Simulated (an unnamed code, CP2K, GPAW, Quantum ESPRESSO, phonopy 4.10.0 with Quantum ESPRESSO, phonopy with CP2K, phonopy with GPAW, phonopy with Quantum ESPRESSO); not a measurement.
# Ag2IBr (P4/mmm): modes at Γ in several programs

Aim: the zone-centre modes of Ag2IBr (P4/mmm) from the forces on displaced atoms, in more than one program.

Main program and level: Quantum ESPRESSO 7.5; DFT LDA, scalar-relativistic, plane waves, JTH PAW pseudopotentials (first level).

The structure was built from a prototype and need not be the compound's stable phase.

**1. Set-up**

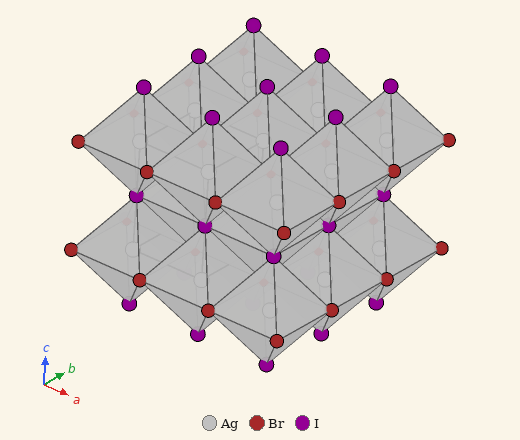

The starting structure, seen from a free direction (silver light grey, bromine red, iodine purple). 2×2×1 cells are drawn. Some periodic images of atoms are drawn too.

**2. A first look**

A cheap run with smearing and empty bands tells whether the crystal has a gap, which sets the smearing width and the k meshes later on.

This step: DFT LDA, scalar-relativistic, plane waves, PAW; PAW set soft_1 (unnamed code).

The input, input.yaml:

```yaml
crystal:
  lattice:
    - [4.21602236, 0.0, 0.0]
    - [0.0, 4.21602236, 0.0]
    - [0.0, 0.0, 5.962356]
  atoms:
    - { symbol: Ag, position: [0.0, 0.0, 0.0] }
    - { symbol: Ag, position: [0.5, 0.5, 0.5] }
    - { symbol: Br, position: [0.5, 0.5, 0.0] }
    - { symbol: I, position: [0.0, 0.0, 0.5] }
kpoints:
  mp_grid: { grid: [4, 4, 4] }
hamiltonian:
  xc: lda
  pseudopotentials: { kind: paw, paw: { folder: soft_1 }, xc_functional: pbe }
scf:
  occupations: { method: gaussian, width: 0.1 }
output:
  forces: true
  stress: true
  eigenvalues: true
```

On the command line:

```bash
> dft run input.yaml --threads 4 --pin off --max-ram 9216MiB --backend cpu --events-out ev --progress --plain --runs-dir out
```

Numbers of over 12 decimals in the logs are rounded to 6 here.

The log of the run:

```text
Engine: dft, aarch64-unknown-linux-gnu
Pseudopotentials: kind: paw
Pseudopotential: Ag, paw, valence charge 19, recommended cutoff 420 eV (normal), soft_1/Ag.paw
Pseudopotential: Br, paw, valence charge 7, recommended cutoff 420 eV (normal), soft_1/Br.paw
Pseudopotential: I, paw, valence charge 17, recommended cutoff 420 eV (normal), soft_1/I.paw
Functional definition: SPW92
  exchange = slater_x
  correlation = pw_c
Crystal: 4 atoms, lattice volume = 105.980 Å³
Basis set: ecut = 420 eV, 2071 PW (Γ)
Bands: 38, of which v1, the nominal top of the filled ones, is band 31 counted from 1 (30 counted from 0)
Symmetry: 16 space group operations
Space group: P4/mmm (ITA 123), of the structure as read, at distance tolerance 4.7e-5 Å
k-points: 18 of 64
Non-local potential: Ag, projectors of the file, l = 0: 3, l = 1: 2, l = 2: 2, l = 3: 1
Non-local potential: Br, projectors of the file, l = 0: 2, l = 1: 2, l = 2: 2
[...]
Σ components = -24966.659353   (vs F -24966.659353, Δ=0.00e0)
--- Forces (eV/Å), atoms counted from 1 ---
  atom   1  Ag    -0.00000000    -0.00000000     0.00000000
  atom   2  Ag     0.00000000     0.00000000     0.00000000
  atom   3  Br     0.00000000     0.00000000     0.00000000
  atom   4  I     -0.00000000    -0.00000000     0.00000000
  max |Σ_I F_I| component: 1.33e-28 eV/Å
--- Stress (GPa, compression-positive) ---
       -4.369226       0.000000       0.000000
        0.000000      -4.369226       0.000000
        0.000000       0.000000      -5.168232
  P = ⅓ Tr σ = -4.6356 GPa (-46.356 kbar)
--- Band table (eV; the first three rows and the last of 18) ---
  k-point 0: bands = [... 27 lower, 5.6593, 6.6312, 6.6727, 6.6727, 8.7453, 9.1868, 14.3430, 16.9569, ... 1 higher]
  k-point 1: bands = [... 27 lower, 6.0761, 6.4881, 6.6725, 6.6725, 9.7166, 10.0678, 14.4955, 15.6795, ... 1 higher]
  k-point 2: bands = [... 27 lower, 6.3452, 6.4364, 6.6284, 6.6284, 10.8415, 11.3908, 14.1496, 14.3863, ... 1 higher]
  k-point 17: bands = [... 27 lower, 5.8202, 5.8202, 6.2068, 6.6259, 10.8403, 12.0354, 14.3479, 14.6704, ... 1 higher]
[key lines of the parts left out:]
SCF converged after 9 iterations
Free energy (F): -24966.659353 eV
Fermi energy:    8.654671 eV
```

It took 1.1 s on 4 threads of Arm Neoverse V2, shared host; peak memory 0.41 GiB.

Worked out from the results:

* pressure: -4.636 GPa
* volume per atom: 26.49 Å³
* gap on the k-mesh: 0.2069 eV

A gap of 0.21 eV on this mesh is too small to trust, so smearing is kept; the start stands at -4.6 GPa.

**3. The level's own cell, Quantum ESPRESSO LDA**

A level has its own equilibrium cell, which is sought here; levels that aren't relaxed below take the first one's cell. Plane waves with JTH PAW potentials: the basis doesn't move with the atoms and converges with the cutoff.

This step: DFT LDA, scalar-relativistic, plane waves, JTH PAW pseudopotentials (Quantum ESPRESSO 7.5).

The input, relax.py:

```python
import os
import numpy as np
from ase.io import read, write
from ase.calculators.espresso import Espresso, EspressoProfile
from ase.constraints import FixSymmetry
from ase.optimize import BFGS
from ase.filters import FrechetCellFilter

def calculator(label):
    return Espresso(profile=EspressoProfile(command='mpirun -n 4 pw.x -nk 4', pseudo_dir=os.path.abspath('pseudo')), directory=label,
                    pseudopotentials={'Ag': 'Ag.upf', 'Br': 'Br.upf', 'I': 'I.upf'}, kpts=(8, 8, 6),
                    input_data=dict(ecutwfc=54.0, ecutrho=270.0, occupations='smearing', smearing='fd', degauss=0.00735, conv_thr=1e-10,
                                    mixing_beta=0.7, electron_maxstep=200, tprnfor=True, tstress=True))

atoms = read('POSCAR')
atoms.set_constraint(FixSymmetry(atoms, symprec=1e-3))
atoms.calc = calculator('relax')
opt = BFGS(FrechetCellFilter(atoms), trajectory='relax.traj')
if not opt.run(fmax=0.002, steps=80):
    raise RuntimeError('relaxation not converged')
print('cell', atoms.cell.cellpar().round(4), 'volume per atom', round(atoms.get_volume() / len(atoms), 4))
```

The input, POSCAR:

```
Ag Br I 
 1.0000000000000000
     4.2160223600000002    0.0000000000000000    0.0000000000000000
     0.0000000000000000    4.2160223600000002    0.0000000000000000
     0.0000000000000000    0.0000000000000000    5.9623559999999998
 Ag  Br  I  
   2   1   1
Direct
  0.0000000000000000  0.0000000000000000  0.0000000000000000
  0.5000000000000000  0.5000000000000000  0.5000000000000000
  0.5000000000000000  0.5000000000000000  0.0000000000000000
  0.0000000000000000  0.0000000000000000  0.5000000000000000
```

On the command line:

```bash
> python relax.py
```

The log of the run:

```text
[banners, grids, parts of the stress and lines that vanish by symmetry left out]
[clock times left out]
Step          Energy          fmax
BFGS:    0   -17089.135321        0.814381
BFGS:    1   -17089.159942        0.763339
BFGS:    2   -17089.298091        0.200016
BFGS:    3   -17089.305372        0.063612
[...]
BFGS:    8   -17089.305970        0.007120
BFGS:    9   -17089.305983        0.001907
cell [ 4.0853  4.0853  5.7224 90.     90.     90.    ] volume per atom 23.8764
```

The steps of the relaxation:

```csv
step,energy less that of the first step (eV),volume (Å³)
1,0.0000,105.98
2,-0.0246,105.11
3,-0.1628,93.59
4,-0.1701,95.83
5,-0.1703,95.51
6,-0.1703,95.48
7,-0.1704,95.36
8,-0.1706,95.35
9,-0.1706,95.44
10,-0.1707,95.51
```

```csv
"conventional cell, symmetrised",before,after,change
a (Å),4.216,4.085,-3.1 %
b (Å),4.216,4.085,-3.1 %
c (Å),5.962,5.722,-4.0 %
volume (Å³/atom),26.49,23.88,-9.9 %
```

The relaxed structure:

```
CELL_PARAMETERS angstrom
4.08531 0.00000 0.00000
0.00000 4.08531 0.00000
0.00000 0.00000 5.72241
ATOMIC_POSITIONS crystal
Ag 0.00000 0.00000 0.00000
Ag 0.50000 0.50000 0.50000
Br 0.50000 0.50000 0.00000
I 0.00000 0.00000 0.50000
```

Numbers from this step:

```
volume per atom : 23.88 Å³
```

The cutoff is raised for this step, since the stress converges more slowly than the forces and a low one would shrink the cell.

**4. Displaced cells, Quantum ESPRESSO LDA (own cell)**

At the zone centre all cells move alike, so single atoms of the unit cell are moved, by 0.02 Å along the few directions that symmetry leaves unlike.

The input, forces.py:

```python
import os
import numpy as np
from ase.io import read, write
from ase.calculators.espresso import Espresso, EspressoProfile
from glob import glob

def calculator(label):
    return Espresso(profile=EspressoProfile(command='mpirun -n 4 pw.x -nk 4', pseudo_dir=os.path.abspath('pseudo')), directory=label,
                    pseudopotentials={'Ag': 'Ag.upf', 'Br': 'Br.upf', 'I': 'I.upf'}, kpts=(8, 8, 6),
                    input_data=dict(ecutwfc=40.0, ecutrho=200.0, occupations='smearing', smearing='fd', degauss=0.00735, conv_thr=1e-10,
                                    mixing_beta=0.7, electron_maxstep=200, tprnfor=True, tstress=False))

forces = []
for name in sorted(glob('POSCAR-*')):
    atoms = read(name, format='vasp')
    atoms.calc = calculator(name.replace('POSCAR', 'disp'))
    forces.append(atoms.get_forces())
    print(name, 'energy', round(atoms.get_potential_energy(), 6), 'eV  largest force', round(float(abs(forces[-1]).max()), 5), 'eV/A', flush=True)
np.save('forces.npy', np.array(forces))
```

The input, POSCAR:

```
Ag Br I 
 1.0000000000000000
     4.0853123000000000    0.0000000000000000    0.0000000000000000
     0.0000000000000000    4.0853123000000000    0.0000000000000000
     0.0000000000000000    0.0000000000000000    5.7224079000000003
 Ag  Br  I  
   2   1   1
Direct
  0.0000000000000000  0.0000000000000000  0.0000000000000000
  0.5000000000000000  0.5000000000000000  0.5000000000000000
  0.5000000000000000  0.5000000000000000  0.0000000000000000
  0.0000000000000000  0.0000000000000000  0.5000000000000000
```

The input, displace.py:

```python
import phonopy
from phonopy.interface.calculator import read_crystal_structure, write_supercells_with_displacements

cell, info = read_crystal_structure('POSCAR', interface_mode='vasp')
ph = phonopy.Phonopy(cell, supercell_matrix=[1, 1, 1], primitive_matrix='P')
ph.generate_displacements(distance=0.02)
write_supercells_with_displacements('vasp', ph.supercell, ph.supercells_with_displacements)
ph.save('phonopy_disp.yaml')
print(len(ph.supercells_with_displacements), 'displaced supercells of', len(ph.supercell), 'atoms')
```

On the command line:

```bash
> python displace.py
> python forces.py
```

The log of the run:

```text
POSCAR-001 energy -17089.293421 eV  largest force 0.05265 eV/A
POSCAR-002 energy -17089.293574 eV  largest force 0.02985 eV/A
POSCAR-003 energy -17089.293441 eV  largest force 0.04357 eV/A
POSCAR-004 energy -17089.293063 eV  largest force 0.07544 eV/A
```

The largest force components lie between 0.030 and 0.075 eV/Å. The forces are taken at 40 Ry, well under the cutoff of the relaxation, so they carry a larger basis error.

**5. Force constants by phonopy, Quantum ESPRESSO LDA (own cell)**

Forces over shifts give the constants, symmetry fills in the rest, and the drift of the forces is removed so that the acoustic modes vanish at Γ.

The input, phonons.py:

```python
import numpy as np
import phonopy

ph = phonopy.load('phonopy_disp.yaml', produce_fc=False, is_nac=False)
f = np.load('forces.npy')
ph.forces = f - f.mean(axis=1, keepdims=True)
ph.produce_force_constants()
ph.symmetrize_force_constants()
ph.run_qpoints([[0, 0, 0]])
print('THz', np.round(ph.qpoints.frequencies[0], 3))
ph.set_irreps([0, 0, 0], degeneracy_tolerance=0.05)
ph.show_irreps()
```

On the command line:

```bash
> python phonons.py
```

The log of the run:

```text
THz [-0.     0.     0.     0.798  0.798  1.343  2.172  2.172  2.762  3.444
  3.444  4.174]

-------------------------------
  Irreducible representations
-------------------------------
q-point: [0. 0. 0.]
Point group: 4/mmm
Point group at q-point: 4/mmm

Original rotation matrices:

     1         2         3         4         5         6
 --------  --------  --------  --------  --------  --------
  1  0  0  -1  0  0   0 -1  0   0  1  0  -1  0  0   1  0  0
  0  1  0   0 -1  0   1  0  0  -1  0  0   0 -1  0   0  1  0
  0  0  1   0  0 -1   0  0  1   0  0 -1   0  0  1   0  0 -1

     7         8         9        10        11        12
 --------  --------  --------  --------  --------  --------
  0  1  0   0 -1  0   1  0  0  -1  0  0   0 -1  0   0  1  0
 -1  0  0   1  0  0   0 -1  0   0  1  0  -1  0  0   1  0  0
  0  0  1   0  0 -1   0  0 -1   0  0  1   0  0 -1   0  0  1

    13        14        15        16
 --------  --------  --------  --------
 -1  0  0   1  0  0   0  1  0   0 -1  0
  0  1  0   0 -1  0   1  0  0  -1  0  0
  0  0 -1   0  0  1   0  0 -1   0  0  1

Transformation matrix:

 1.000  0.000  0.000
 0.000  1.000  0.000
 0.000  0.000  1.000

Rotation matrices after transformation matrix:

     E         i        C4        S4        C2        sgh
 --------  --------  --------  --------  --------  --------
  1  0  0  -1  0  0   0 -1  0   0  1  0  -1  0  0   1  0  0
  0  1  0   0 -1  0   1  0  0  -1  0  0   0 -1  0   0  1  0
  0  0  1   0  0 -1   0  0  1   0  0 -1   0  0  1   0  0 -1

    C4        S4        C2'       sgv      C2''       sgd
 --------  --------  --------  --------  --------  --------
  0  1  0   0 -1  0   1  0  0  -1  0  0   0 -1  0   0  1  0
 -1  0  0   1  0  0   0 -1  0   0  1  0  -1  0  0   1  0  0
  0  0  1   0  0 -1   0  0 -1   0  0  1   0  0 -1   0  0  1

    C2'       sgv      C2''       sgd
 --------  --------  --------  --------
 -1  0  0   1  0  0   0  1  0   0 -1  0
  0  1  0   0 -1  0   1  0  0  -1  0  0
  0  0 -1   0  0  1   0  0 -1   0  0  1

Character table:

  1 (  -0.000): Not found. Try adjusting tolerance value in IRREPS.
    ( 3,   0.0) ( 3, 180.0) ( 1,   0.0) ( 1, 180.0) ( 1, 180.0) ( 1,   0.0)
    ( 1,   0.0) ( 1, 180.0) ( 1, 180.0) ( 1,   0.0) ( 1, 180.0) ( 1,   0.0)
    ( 1, 180.0) ( 1,   0.0) ( 1, 180.0) ( 1,   0.0)

  4 (   0.798): Eu
    ( 2,   0.0) ( 2, 180.0) ( 0,   0.0) ( 0,   0.0) ( 2, 180.0) ( 2,   0.0)
    ( 0,   0.0) ( 0,   0.0) ( 0,   0.0) ( 0,   0.0) ( 0,   0.0) ( 0,   0.0)
    ( 0,   0.0) ( 0,   0.0) ( 0,   0.0) ( 0,   0.0)

  6 (   1.343): A2u
    ( 1,   0.0) ( 1, 180.0) ( 1,   0.0) ( 1, 180.0) ( 1,   0.0) ( 1, 180.0)
    ( 1,   0.0) ( 1, 180.0) ( 1, 180.0) ( 1,   0.0) ( 1, 180.0) ( 1,   0.0)
    ( 1, 180.0) ( 1,   0.0) ( 1, 180.0) ( 1,   0.0)

  7 (   2.172): Eu
    ( 2,   0.0) ( 2, 180.0) ( 0,   0.0) ( 0,   0.0) ( 2, 180.0) ( 2,   0.0)
    ( 0,   0.0) ( 0,   0.0) ( 0,   0.0) ( 0,   0.0) ( 0,   0.0) ( 0,   0.0)
    ( 0,   0.0) ( 0,   0.0) ( 0,   0.0) ( 0,   0.0)

  9 (   2.762): A2u
    ( 1,   0.0) ( 1, 180.0) ( 1,   0.0) ( 1, 180.0) ( 1,   0.0) ( 1, 180.0)
    ( 1,   0.0) ( 1, 180.0) ( 1, 180.0) ( 1,   0.0) ( 1, 180.0) ( 1,   0.0)
    ( 1, 180.0) ( 1,   0.0) ( 1, 180.0) ( 1,   0.0)

 10 (   3.444): Eu
    ( 2,   0.0) ( 2, 180.0) ( 0,   0.0) ( 0,   0.0) ( 2, 180.0) ( 2,   0.0)
    ( 0,   0.0) ( 0,   0.0) ( 0,   0.0) ( 0,   0.0) ( 0,   0.0) ( 0,   0.0)
    ( 0,   0.0) ( 0,   0.0) ( 0,   0.0) ( 0,   0.0)

 12 (   4.174): A2u
    ( 1,   0.0) ( 1, 180.0) ( 1,   0.0) ( 1, 180.0) ( 1,   0.0) ( 1, 180.0)
    ( 1,   0.0) ( 1, 180.0) ( 1, 180.0) ( 1,   0.0) ( 1, 180.0) ( 1,   0.0)
    ( 1, 180.0) ( 1,   0.0) ( 1, 180.0) ( 1,   0.0)
```

Worked out from the results:

```yaml
highest_optical_zone_centre_mode_no_lo_to_term: 139.2 cm⁻¹
lowest_optical_zone_centre_mode: 26.62 cm⁻¹
```

No LO-TO term; unit eigenvectors of the mass-weighted matrix. The modes at Γ (shares of kinetic energy by element, %):

```csv
mode,frequency (cm⁻¹),Ag %,Br %,I %
1,0.0,51,19,30
2,0.0,51,19,30
3,0.0,51,19,30
4,26.6,74,5,20
5,26.6,74,5,20
6,44.8,79,2,18
7,72.5,31,68,1
8,72.5,31,68,1
9,92.1,39,57,4
10,114.9,43,8,49
11,114.9,43,8,49
12,139.2,31,22,48
```

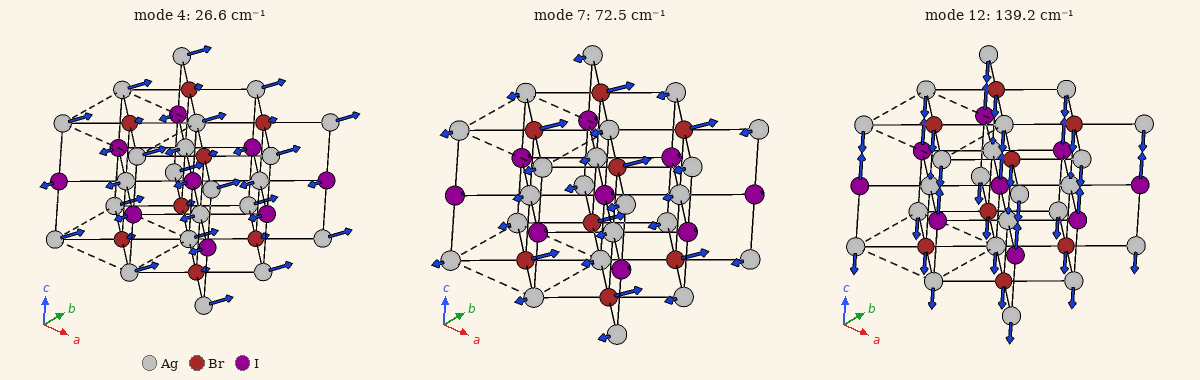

Displacement patterns of modes 4, 7 and 12 at Γ; arrows are exaggerated. 2×2×1 cells are drawn. Some periodic images of atoms are drawn too.

The lowest optical mode at Γ lies at 27 cm⁻¹.

**6. The level's own cell, GPAW LDA**

A level has its own equilibrium cell, which is sought here; levels that aren't relaxed below take the first one's cell. Plane waves don't move with the atoms and converge with the cutoff; the PAW setups add fixed atomic parts.

This step: DFT LDA, scalar-relativistic, plane waves, GPAW PAW setups (GPAW 26.7.0).

The input, relax.py:

```python
import os
import numpy as np
from ase.io import read, write
from gpaw import GPAW, PW, FermiDirac
from ase.constraints import FixSymmetry
from ase.optimize import BFGS
from ase.filters import FrechetCellFilter

def calculator(label):
    return GPAW(mode=PW(650), xc='LDA', kpts={'size': (8, 8, 6), 'gamma': True}, occupations=FermiDirac(0.1),
                convergence={'forces': 1e-4, 'density': 1e-7}, maxiter=200, txt=label + '.txt')

atoms = read('POSCAR')
atoms.set_constraint(FixSymmetry(atoms, symprec=1e-3))
atoms.calc = calculator('relax')
opt = BFGS(FrechetCellFilter(atoms), trajectory='relax.traj')
if not opt.run(fmax=0.002, steps=80):
    raise RuntimeError('relaxation not converged')
print('cell', atoms.cell.cellpar().round(4), 'volume per atom', round(atoms.get_volume() / len(atoms), 4))
```

POSCAR is that of step 4.

On the command line:

```bash
> mpirun -n 4 gpaw python relax.py
```

The log of the run:

```text
[clock times left out]
Step          Energy          fmax
BFGS:    0      -12.637648        0.026640
BFGS:    1      -12.637678        0.024196
BFGS:    2      -12.637826        0.001628
cell [ 4.0894  4.0894  5.7277 90.     90.     90.    ] volume per atom 23.9468
cell [ 4.0894  4.0894  5.7277 90.     90.     90.    ] volume per atom 23.9468
cell [ 4.0894  4.0894  5.7277 90.     90.     90.    ] volume per atom 23.9468
cell [ 4.0894  4.0894  5.7277 90.     90.     90.    ] volume per atom 23.9468
```

The steps of the relaxation:

```csv
step,energy less that of the first step (eV),volume (Å³)
1,0.0000,95.51
2,0.0000,95.53
3,-0.0002,95.79
```

```csv
"conventional cell, symmetrised",before,after,change
a (Å),4.085,4.089,+0.1 %
b (Å),4.085,4.089,+0.1 %
c (Å),5.722,5.728,+0.1 %
volume (Å³/atom),23.88,23.95,+0.3 %
```

Final coordinates:

```
CELL_PARAMETERS angstrom
4.08943 0.00000 0.00000
0.00000 4.08943 0.00000
0.00000 0.00000 5.72772
ATOMIC_POSITIONS crystal
Ag 0.00000 0.00000 0.00000
Ag 0.50000 0.50000 0.50000
Br 0.50000 0.50000 0.00000
I 0.00000 0.00000 0.50000
```

Worked out from the results:

```yaml
volume_per_atom: 23.95 Å³
```

Its volume is 0.3 % above that of the first level. The cutoff is raised for this step, since the stress converges more slowly than the forces and a low one would shrink the cell.

**7. Displaced cells, GPAW LDA (own cell)**

The input, forces.py:

```python
import os
import numpy as np
from ase.io import read, write
from gpaw import GPAW, PW, FermiDirac
from glob import glob
from ase.parallel import parprint, world

def calculator(label):
    return GPAW(mode=PW(500), xc='LDA', kpts={'size': (8, 8, 6), 'gamma': True}, occupations=FermiDirac(0.1),
                convergence={'forces': 1e-4, 'density': 1e-7}, maxiter=200, txt=label + '.txt')

forces = []
for name in sorted(glob('POSCAR-*')):
    atoms = read(name, format='vasp')
    atoms.calc = calculator(name.replace('POSCAR', 'disp'))
    forces.append(atoms.get_forces())
    parprint(name, 'energy', round(atoms.get_potential_energy(), 6), 'eV  largest force', round(float(abs(forces[-1]).max()), 5), 'eV/A', flush=True)
if world.rank == 0:
    np.save('forces.npy', np.array(forces))
```

The input, POSCAR:

```
Ag Br I 
 1.0000000000000000
     4.0894316999999987    0.0000000000000000    0.0000000000000000
     0.0000000000000000    4.0894316999999987    0.0000000000000000
     0.0000000000000000    0.0000000000000000    5.7277173999999995
 Ag  Br  I  
   2   1   1
Direct
  0.0000000000000000  0.0000000000000000  0.0000000000000000
  0.5000000000000000  0.5000000000000000  0.5000000000000000
  0.5000000000000000  0.5000000000000000  0.0000000000000000
  0.0000000000000000  0.0000000000000000  0.5000000000000000
```

displace.py is that of step 4.

On the command line:

```bash
> python displace.py
> mpirun -n 4 gpaw python forces.py
```

The log of the run:

```text
POSCAR-001 energy -12.627909 eV  largest force 0.05065 eV/A
POSCAR-002 energy -12.62805 eV  largest force 0.02872 eV/A
POSCAR-003 energy -12.627914 eV  largest force 0.04383 eV/A
POSCAR-004 energy -12.62756 eV  largest force 0.0736 eV/A
```

Worked out from the results:

- net force left over, by displaced cell: 0, 1.00e-5, 0, 0 eV/Å

The largest force components lie between 0.029 and 0.074 eV/Å.

(Continued in part 2 of 2.)

[Host names and launcher messages were left out of these logs when they were recorded.]

[Logs are printed without paths, hosts, clocks, repeated set-up lines and the standing remarks that a program may print on its own settings, such as how far it seeks lower states.]

[Hosts, paths, dates, database ids (printed as entryN), source tags and the programs' standing remarks are cut or masked in the printed files.]
